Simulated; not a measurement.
# Phonon-limited resistivity of MnV in the B2 ordering, part 3 of 4

Wanted: the electron–phonon coupling λ, α²F(ω) and the phonon-limited resistivity of MnV in the B2 ordering, on meshes from cheap to dear.

DFT PBEsol, scalar-relativistic, plane waves, PAW.

So far, coupling constant λ: step 5 (electron–phonon run: q 2×2×2, k 6×6×6, scattering 8×8×8) 0.203; step 6 (k-mesh 8×8×8, scattering mesh 12×12×12) 0.163. Also resistivity at 300 K (μΩ cm): step 5 7.35; step 6 6.20.

The structure was built from a prototype and need not be the compound's stable phase.

**7. Electron–phonon run: volume × 1.06, Fermi–Dirac smearing of 0.05 eV**

A change of volume stiffens or softens the phonons and widens or narrows the bands.

Input file input.yaml:

```yaml
crystal:
  lattice:
    - [2.8921643827, 0.0, 0.0]
    - [0.0, 2.8921643827, 0.0]
    - [0.0, 0.0, 2.8921643827]
  atoms:
    - { symbol: Mn, position: [0.0, 0.0, 0.0] }
    - { symbol: V, position: [0.5, 0.5, 0.5] }
kpoints:
  mp_grid: { grid: [6, 6, 6] }
hamiltonian:
  xc: pbesol
scf:
  occupations: { method: fermi_dirac, width: 0.05 }
output:
  eigenvalues: true
phonons:
  method: dfpt
  qmesh: [2, 2, 2]
  temperatures: { t_max: 1000, t_step: 50 }
  qpath:
    path:
      - [[0.0, 0.0, 0.0], [0.0, 0.5, 0.0], [0.5, 0.5, 0.0], [0.0, 0.0, 0.0], [0.5, 0.5, 0.5], [0.0, 0.5, 0.0]]
      - [[0.5, 0.5, 0.5], [0.5, 0.5, 0.0]]
    npoints: 10
  electrical_resistivity:
    mesh: [8, 8, 8]
    temperatures: [20.0, 50.0, 77.0, 100.0, 150.0, 200.0, 300.0, 400.0, 600.0, 800.0]
  electron_occupations: "off"
```

On the command line:

```
$ dft run input.yaml --threads 4 --pin off --max-ram 8192MiB --backend cpu --events-out ev --progress --plain --runs-dir out
```

Numbers of over 12 decimals in the logs are rounded to 6 here.

The log of the run:

```text
[...]
Crystal: 2 atoms, lattice volume = 24.192 Å³
Basis set: ecut = 420 eV, 461 PW (Γ), exchange–correlation on 40×40×40 points (8 copies of the dense FFT grid, shifted against one another)
Bands: 18, of which v1, the nominal top of the filled ones, is band 14 counted from 1 (13 counted from 0)
Symmetry: 48 space group operations
k-points: 20 of 216
[...]
SCF iter   1: F=—  HF=-6754.643320 eV  |F-HF|=—  |Δ(HF+E_count)|=         —  Δρ=1.67e-2  dr2=4.25e-2  ethr=1.77e-3  ⟨swp⟩=3.8  Hψ=1315  notcnv=0
[...]
SCF iter   7: F=-6754.633273 eV  HF=-6754.633273 eV  |F-HF|=9.09e-13  |Δ(HF+E_count)|=  1.00e-11  Δρ=1.44e-7  dr2=1.72e-12  ethr=1.00e-12  ⟨swp⟩=5.0  Hψ=1362  notcnv=0
SCF 1 converged in 7 iterations: F = -6754.633273 eV  dr2 = 1.72e-12
[...]
SCF iter   6: F=-6754.633273 eV  HF=-6754.633273 eV  |F-HF|=0.00e0  |Δ(HF+E_count)|=  1.82e-12  Δρ=1.85e-10  dr2=5.62e-18  ethr=1.00e-12  ⟨swp⟩=1.0  Hψ=800  notcnv=0
SCF 2 converged in 6 iterations: F = -6754.633273 eV  dr2 = 5.62e-18
[...]
SCF iter   1: F=—  HF=-6754.643320 eV  |F-HF|=—  |Δ(HF+E_count)|=         —  Δρ=1.67e-2  dr2=4.25e-2  ethr=1.77e-3  ⟨swp⟩=3.8  Hψ=1315  notcnv=0
[...]
SCF iter   7: F=-6754.633273 eV  HF=-6754.633273 eV  |F-HF|=0.00e0  |Δ(HF+E_count)|=  1.00e-11  Δρ=1.44e-7  dr2=1.72e-12  ethr=1.00e-12  ⟨swp⟩=3.0  Hψ=828  notcnv=0
SCF 3 converged in 7 iterations: F = -6754.633273 eV  dr2 = 1.72e-12
[...]
SCF converged after 7 iterations
Free energy (F): -6754.633273 eV
[...]
Internal energy: -6754.629115 eV  (E = F + TS)
E sigma→0 (E₀):  -6754.631194 eV
Entropy (-TS):   -0.004158 eV (-2.079 meV/atom)
Fermi energy:    18.343308 eV
[...]
--- Band table (eV; the first three rows and the last of 20) ---
  k-point 0: bands = [... 10 lower, 14.3051, 17.5005, 17.5005, 17.5005, 19.5232, 19.5232, 20.9835, 20.9835]
  k-point 1: bands = [... 10 lower, 14.6031, 17.4776, 17.4776, 17.6772, 19.1330, 19.6672, 20.2964, 20.2964]
  k-point 2: bands = [... 10 lower, 15.4408, 17.5160, 17.5160, 18.1047, 18.1329, 19.1336, 19.1336, 19.9508]
  k-point 19: bands = [... 10 lower, 16.1755, 16.1919, 16.1919, 16.1919, 19.1396, 19.1396, 20.7548, 20.7548]
[...]
ASR residual: 8.434e-5 → 0.000e0 eV/Å²; symmetrization residual: 1.186e-8 eV/Å²
  ASR residual per site (eV/Å²): 8.43e-5 6.31e-5
  Γ frequencies (cm⁻¹): 0.00 0.00 0.00 215.31 215.31 215.31
--- Phonons (arbitrary-q DFPT): 4 irreducible q on the 2×2×2 mesh ---
[...]
interpolated dispersion: 62 rows × 6 modes
[...]
--- Electrical resistivity: potentials and phonons of a 2×2×2 supercell ---
[...]
at the Fermi level of each mesh (of a tensor a third of its trace):
[...]
8×8×8                     0.3768              4.5377    0.2081    0.1938          27.991
          4×4×4                     0.2556              2.9424    0.1617    0.1535          28.497
  resistivity on the deck's mesh, µΩ·cm:
[...]
20.00     3.8010e-4              no     3.8010e-4     3.8010e-4     3.8010e-4       1.6998e-3         5.1104e-4
     50.00     8.7708e-2              no     8.7708e-2     8.7708e-2     8.7708e-2       1.5429e-1         9.7465e-2
     77.00     5.3915e-1              no     5.3915e-1     5.3915e-1     5.3915e-1       7.8955e-1         5.6303e-1
    100.00      1.2397e0              no      1.2397e0      1.2397e0      1.2397e0        1.6317e0          1.2813e0
    150.00      3.2145e0              no      3.2145e0      3.2145e0      3.2145e0        3.7749e0          3.3117e0
    200.00      5.2688e0              no      5.2688e0      5.2688e0      5.2688e0        5.9478e0          5.4251e0
    300.00      9.1455e0              no      9.1455e0      9.1455e0      9.1455e0        1.0133e1          9.4111e0
    400.00      1.2864e1              no      1.2864e1      1.2864e1      1.2864e1        1.4250e1          1.3226e1
    600.00      2.0402e1              no      2.0402e1      2.0402e1      2.0402e1        2.2746e1          2.0932e1
    800.00      2.8326e1              no      2.8326e1      2.8326e1      2.8326e1        3.1798e1          2.8994e1
[...]
vibrations of 8 cells: unjudged by the run; compare a larger repeat
[...]
```

Wall time 20 s (4 threads of Arm Neoverse V1, shared host); peak memory 0.51 GiB.

This step gave:

| Quantity | Value |
| --- | --- |
| volume per atom | 12.10 Å³ |
| zero point energy | 0.08866 eV/cell |
| highest frequency, solved or plainly interpolated | 363.5 cm⁻¹ |
| Debye temperature (second moment) | 453 K |
| resistivity at 300 K | 9.146 μΩ cm |
| coupling constant λ | 0.2081 |
| density of states at the Fermi level | 0.3768 states/eV a spin and cell |
| log mean phonon energy ħω_log | 27.99 meV |
| transport coupling constant λ_tr | 0.1938, 0.1938, 0.1938 (xx, yy, zz) |
| Drude plasma energy | 4.538, 4.538, 4.538 eV (xx, yy, zz) |
| resistivity times mean free path | 12.71, 12.71, 12.71 × 10⁻¹⁶ Ω m² (xx, yy, zz) |
| second-moment phonon energy ħω₂ | 29.22 meV, from the broadened α²F curve |
| coupling λ by branch | 0.0395, 0.0382, 0.0224, 0.0361, 0.0393, 0.0326 (branches by rank of frequency) |

Resistivity, by row:

```
T (K)  ρ_xx (μΩ cm)     ρ_yy     ρ_zz  ρ by Ziman's lowest order, mean  ρ by relaxation times, mean  within 2 % of the coarser mesh
   20       3.80e-4  3.80e-4  3.80e-4                           0.0017                      5.11e-4                              no
   50       0.08771  0.08771  0.08771                           0.1543                      0.09746                              no
   77        0.5392   0.5392   0.5392                           0.7895                        0.563                              no
  100          1.24     1.24     1.24                            1.632                        1.281                              no
  150         3.215    3.215    3.215                            3.775                        3.312                              no
  200         5.269    5.269    5.269                            5.948                        5.425                              no
  300         9.146    9.146    9.146                            10.13                        9.411                              no
  400         12.86    12.86    12.86                            14.25                        13.23                              no
  600          20.4     20.4     20.4                            22.75                        20.93                              no
  800         28.33    28.33    28.33                             31.8                        28.99                              no
```

By its own test the run is not converged in the mesh. λ = 0.208 and 9.15 μΩ cm at 300 K, against 0.203 and 7.35 in the run with q 2×2×2, k 6×6×6, scattering 8×8×8 (+2.7 % and +24.5 %). The run's own test puts 145 % between its two finest meshes on the component of the resistivity at 300 K that moves most, more than that change; on the next coarser mesh the mean ρ changes by +15.5 % between the two runs, against +24.5 % on the finest. By the run's own test λ moves by 22 % between its two finest scattering meshes.

**8. Resistivity: mass of V set to 101.883 u**

In the harmonic theory a mass change moves the frequencies and leaves λ of an element unchanged.

input.yaml: that of step 7 with these lines changed.

```diff
@@ -2,5 +2,5 @@
   lattice:
-    - [2.8921643827, 0.0, 0.0]
-    - [0.0, 2.8921643827, 0.0]
-    - [0.0, 0.0, 2.8921643827]
+    - [2.8365319846, 0.0, 0.0]
+    - [0.0, 2.8365319846, 0.0]
+    - [0.0, 0.0, 2.8365319846]
   atoms:
@@ -13,3 +13,3 @@
 scf:
-  occupations: { method: fermi_dirac, width: 0.05 }
+  occupations: { method: methfessel_paxton, width: 0.2 }
 output:
@@ -29 +29,2 @@
   electron_occupations: "off"
+  masses: [{ species: V, mass: 101.883 }]
```

The log of the run:

```text
[...]
Crystal: 2 atoms, lattice volume = 22.822 Å³
Basis set: ecut = 420 eV, 461 PW (Γ), exchange–correlation on 40×40×40 points (8 copies of the dense FFT grid, shifted against one another)
Bands: 18, of which v1, the nominal top of the filled ones, is band 14 counted from 1 (13 counted from 0)
Symmetry: 48 space group operations
k-points: 20 of 216
[...]
SCF iter   1: F=—  HF=-6754.699281 eV  |F-HF|=—  |Δ(HF+E_count)|=         —  Δρ=1.84e-2  dr2=4.80e-2  ethr=1.77e-3  ⟨swp⟩=3.0  Hψ=1244  notcnv=0
[...]
SCF iter   7: F=-6754.687411 eV  HF=-6754.687411 eV  |F-HF|=9.09e-13  |Δ(HF+E_count)|=  4.91e-11  S|Δr|=    0.00e0  Δρ=2.03e-7  dr2=1.53e-12  ethr=1.00e-12  ⟨swp⟩=4.0  Hψ=1656  notcnv=0
SCF 1 converged in 7 iterations: F = -6754.687411 eV  dr2 = 1.53e-12
[...]
SCF iter   2: F=-6754.687411 eV  HF=-6754.687411 eV  |F-HF|=0.00e0  |Δ(HF+E_count)|=  2.18e-10  S|Δr|=    0.00e0  Δρ=1.09e-7  dr2=6.26e-13  ethr=1.00e-12  ⟨swp⟩=3.8  Hψ=1028  notcnv=0
SCF 2 converged in 2 iterations: F = -6754.687411 eV  dr2 = 6.26e-13
[...]
SCF iter   1: F=—  HF=-6754.699281 eV  |F-HF|=—  |Δ(HF+E_count)|=         —  Δρ=1.84e-2  dr2=4.80e-2  ethr=1.77e-3  ⟨swp⟩=3.0  Hψ=1244  notcnv=0
[...]
SCF iter   7: F=-6754.687411 eV  HF=-6754.687411 eV  |F-HF|=9.09e-13  |Δ(HF+E_count)|=  4.91e-11  S|Δr|=    0.00e0  Δρ=2.02e-7  dr2=1.52e-12  ethr=1.00e-12  ⟨swp⟩=1.9  Hψ=1064  notcnv=0
SCF 3 converged in 7 iterations: F = -6754.687411 eV  dr2 = 1.52e-12
[...]
SCF converged after 7 iterations
[...]
Free energy (F): -6754.687411 eV
[...]
Internal energy: -6754.689798 eV  (E = F + TS)
E sigma→0 (E₀):  -6754.688008 eV
Entropy (-TS):   0.002387 eV (1.194 meV/atom)
Fermi energy:    19.658374 eV
[...]
--- Band table (eV; the first three rows and the last of 20) ---
  k-point 0: bands = [... 10 lower, 15.2488, 18.7206, 18.7206, 18.7206, 20.9033, 20.9033, 22.4944, 22.4944]
  k-point 1: bands = [... 10 lower, 15.5881, 18.6960, 18.6960, 18.9110, 20.4718, 21.0634, 21.7466, 21.7466]
  k-point 2: bands = [... 10 lower, 16.4638, 18.7401, 18.7401, 19.3425, 19.4034, 20.4849, 20.4849, 21.3905]
  k-point 19: bands = [... 10 lower, 17.3373, 17.3422, 17.3422, 17.3422, 20.5076, 20.5076, 22.2438, 22.2438]
[...]
ASR residual: 4.295e-5 → 0.000e0 eV/Å²; symmetrization residual: 2.321e-8 eV/Å²
  ASR residual per site (eV/Å²): 4.30e-5 2.77e-5
  Γ frequencies (cm⁻¹): 0.00 0.00 0.00 201.34 201.34 201.34
--- Phonons (arbitrary-q DFPT): 4 irreducible q on the 2×2×2 mesh ---
[...]
interpolated dispersion: 62 rows × 6 modes
[...]
--- Electrical resistivity: potentials and phonons of a 2×2×2 supercell ---
[...]
at the Fermi level of each mesh (of a tensor a third of its trace):
[...]
8×8×8                     0.3663              4.9445    0.2026    0.1875          25.531
          4×4×4                     0.3017              3.7886    0.1666    0.1450          25.432
  resistivity on the deck's mesh, µΩ·cm:
[...]
20.00     1.2266e-3              no     1.2266e-3     1.2266e-3     1.2266e-3       2.8204e-3         1.7135e-3
     50.00     1.2375e-1              no     1.2375e-1     1.2375e-1     1.2375e-1       2.0316e-1         1.3251e-1
     77.00     5.7025e-1              no     5.7025e-1     5.7025e-1     5.7025e-1       8.0332e-1         5.8595e-1
    100.00      1.1779e0              no      1.1779e0      1.1779e0      1.1779e0        1.5203e0          1.2058e0
    150.00      2.7920e0              no      2.7920e0      2.7920e0      2.7920e0        3.2745e0          2.8673e0
    200.00      4.4471e0              no      4.4471e0      4.4471e0      4.4471e0        5.0372e0          4.5759e0
    300.00      7.5926e0              no      7.5926e0      7.5926e0      7.5926e0        8.4442e0          7.8191e0
    400.00      1.0628e1              no      1.0628e1      1.0628e1      1.0628e1        1.1800e1          1.0944e1
    600.00      1.6771e1              no      1.6771e1      1.6771e1      1.6771e1        1.8672e1          1.7250e1
    800.00      2.3158e1              no      2.3158e1      2.3158e1      2.3158e1        2.5905e1          2.3782e1
[...]
vibrations of 8 cells: unjudged by the run; compare a larger repeat
[...]
```

It took 19 s on 4 threads; peak memory 0.51 GiB.

Numbers from this step:

```yaml
volume_per_atom: 11.41 Å³
zero_point_energy: 0.08264 eV/cell
highest_frequency_solved_or_plainly_interpolated: 319.5 cm⁻¹
debye_temperature_second_moment: 428 K
resistivity_at_300_k: 7.593 μΩ cm
coupling_constant_lambda: 0.2026
density_of_states_at_the_fermi_level: 0.3663 states/eV a spin and cell
log_mean_phonon_energy_omega_log: 25.53 meV
transport_coupling_constant_lambda_tr: 0.1875, 0.1875, 0.1875 (xx, yy, zz)
drude_plasma_energy: 4.945, 4.945, 4.945 eV (xx, yy, zz)
resistivity_times_mean_free_path: 11.49, 11.49, 11.49 × 10⁻¹⁶ Ω m² (xx, yy, zz)
second_moment_phonon_energy_omega: 27.72 meV, from the broadened α²F curve
coupling_lambda_by_branch: 0.0408, 0.02, 0.0366, 0.0387, 0.03, 0.0364 (branches by rank of frequency)
```

The Eliashberg function α²F has structure finer than the step of the table below, so its rows give means over 2.5 meV, whole bins alone (the curve runs from 0.155 to 39.5 meV). Peaks (meV: height): α²F 17.80: 0.105, 26.77: 0.314, 33.27: 0.138, 38.84: 0.259; α²F tr 17.80: 0.101, 22.13: 0.0824, 27.39: 0.242, 33.27: 0.135, 38.84: 0.242.

The Eliashberg function α²F by phonon energy; means over each step:

```csv
phonon energy (meV),α²F,α²F tr
2.5,3.8e-6,0
5.0,2.2e-4,1.4e-4
7.5,0.00137,9.3e-4
10.0,0.00300,0.00263
12.5,0.00577,0.00685
15.0,0.0265,0.0298
17.5,0.0806,0.0745
20.0,0.0501,0.0499
22.5,0.0537,0.0602
25.0,0.0998,0.105
27.5,0.266,0.210
30.0,0.120,0.0965
32.5,0.0964,0.0903
35.0,0.0942,0.0872
37.5,0.153,0.145
```

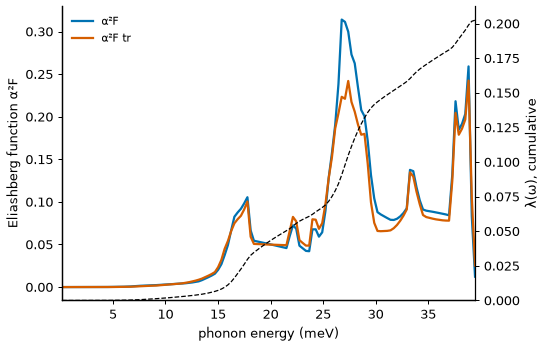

Eliashberg function α²F, plotted against phonon energy. The dashed line is the running λ.

By its own test the run is not converged in the mesh. λ = 0.203 and 7.59 μΩ cm at 300 K, against 0.203 and 7.35 in the run with q 2×2×2, k 6×6×6, scattering 8×8×8 (+0.0 % and +3.3 %). The run's own test puts 142 % between its two finest meshes on the component of the resistivity at 300 K that moves most. By the run's own test λ moves by 18 % between its two finest scattering meshes.

**9. Electron–phonon run: q 3×3×3, k 9×9×9, scattering 16×16×16**

The next rung changes the q mesh, which sets the reach of the force constants and couplings; the k mesh of the density and its response; the scattering mesh, which samples the Fermi surface; the phonon self-energy between the q points, now taken in.

input.yaml, the sections that differ from step 8:

```yaml
kpoints:
  mp_grid: { grid: [9, 9, 9] }
phonons:
  method: dfpt
  qmesh: [3, 3, 3]
  temperatures: { t_max: 1000, t_step: 50 }
  qpath:
    path:
      - [[0.0, 0.0, 0.0], [0.0, 0.5, 0.0], [0.5, 0.5, 0.0], [0.0, 0.0, 0.0], [0.5, 0.5, 0.5], [0.0, 0.5, 0.0]]
      - [[0.5, 0.5, 0.5], [0.5, 0.5, 0.0]]
    npoints: 10
  electrical_resistivity:
    mesh: [16, 16, 16]
    temperatures: [20.0, 50.0, 77.0, 100.0, 150.0, 200.0, 300.0, 400.0, 600.0, 800.0]
# crystal, hamiltonian, scf, output: as in step 8
```

The log of the run:

```text
[...]
Crystal: 2 atoms, lattice volume = 22.822 Å³
Basis set: ecut = 420 eV, 461 PW (Γ), exchange–correlation on 40×40×40 points (8 copies of the dense FFT grid, shifted against one another)
Bands: 18, of which v1, the nominal top of the filled ones, is band 14 counted from 1 (13 counted from 0)
Symmetry: 48 space group operations
k-points: 35 of 729
[...]
600.00      1.3216e1              no      1.3216e1      1.3216e1      1.3216e1        1.4770e1          1.3467e1
    800.00      1.8684e1              no      1.8684e1      1.8684e1      1.8684e1        2.1423e1          1.9014e1
[...]
vibrations of 27 cells: unjudged by the run; compare a larger repeat
[...]
at the force constants' own smearing the fine mesh and the k-points of their solves give squared frequencies that differ by 4.3 % of the larger at the most, at (0, 0, 0.3333)
[key lines of the parts left out:]
SCF converged after 7 iterations
Free energy (F): -6754.682412 eV
Fermi energy:    19.667200 eV
```

The job ended after 2.1 min (4 threads; peak memory 2.8 GiB; 7.9 min of CPU time).

Numbers from this step:

- zero point energy: 0.09624 eV/cell
- highest frequency, solved or plainly interpolated: 388.8 cm⁻¹
- Debye temperature (second moment): 494 K
- resistivity at 300 K: 5.685 μΩ cm
- coupling constant λ: 0.1471
- density of states at the Fermi level: 0.2908 states/eV a spin and cell
- log mean phonon energy ħω_log: 29.99 meV
- transport coupling constant λ_tr: 0.1347, 0.1347, 0.1347 (xx, yy, zz)
- Drude plasma energy: 4.879, 4.879, 4.879 eV (xx, yy, zz)
- resistivity times mean free path: 12.77, 12.77, 12.77 × 10⁻¹⁶ Ω m² (xx, yy, zz)
- second-moment phonon energy ħω₂: 32.76 meV, from the broadened α²F curve
- coupling λ by branch: 0.0321, 0.0198, 0.0187, 0.0222, 0.0208, 0.0335 (branches by rank of frequency)

Solved on the 3×3×3 mesh alone; all other wavevectors are interpolated. Phonon branches along the path, in cm⁻¹:

```csv
point,branch 1,branch 2,branch 3,branch 4,branch 5,branch 6
Γ,0,0,0,251,251,251
X,178,178,206,206,331,389
M,195,214,284,284,327,327
Γ,0,0,0,251,251,251
R,315,315,315,318,318,318
X,178,178,206,206,331,389
jump to R,315,315,315,318,318,318
M,195,214,284,284,327,327
```

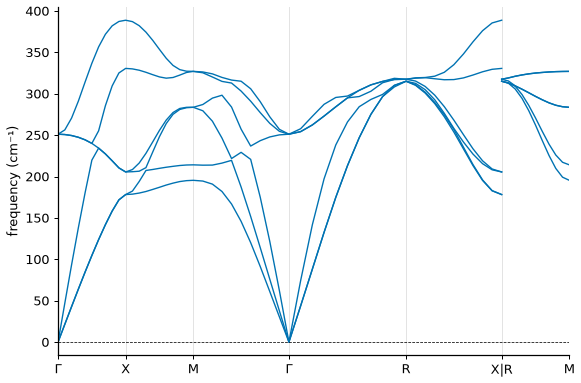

Phonon branches along the path.

By its own test the run is not converged in the mesh. λ = 0.147 and 5.68 μΩ cm at 300 K, against 0.163 and 6.20 in the run with q 2×2×2, k 8×8×8, scattering 12×12×12 (-9.9 % and -8.2 %). The run's own test puts 29 % between its two finest meshes on the component of the resistivity at 300 K that moves most, more than that change. By the run's own test λ moves by 31 % between its two finest scattering meshes.

[end of part 3 of 4]

[Logs are printed without paths, hosts, clocks, repeated set-up lines and the standing remarks that a program may print on its own settings, such as how far it seeks lower states.]

[Hosts, paths, dates, database ids (printed as entryN), source tags and the programs' standing remarks are cut or masked in the printed files.]
